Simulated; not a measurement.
# 1T-PbClBr bilayer: how its atoms lie

1T-PbClBr bilayer; a = 4.376 Å in the plane. The picture shows the structure after relaxing cell and atoms with PBE with D3(BJ) dispersion.

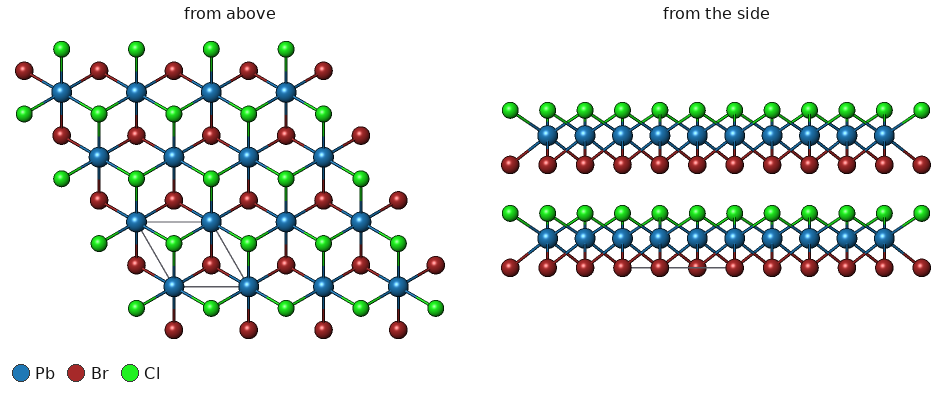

Two layers lie on one another. The gap between them, from the highest nuclei of one to the lowest of the next, measures 2.84 Å, and no bonds cross it. The closest atoms on its two sides are 3.80 Å apart. Around each Pb lie three Br and three Cl, at the corners of an octahedron, 2.92–3.06 Å away. Seen from above, the upper and lower neighbours of Pb show at different places, turned by about 60°, which tells the octahedron from a prism.

The run (cell relaxation, PBE-D3(BJ), PbBrCl, 6 atoms, k-mesh 12×12×1, cutoff 420 eV) took 1.7 min on 4 threads of AMD EPYC 9R14 (Zen 4), shared host.
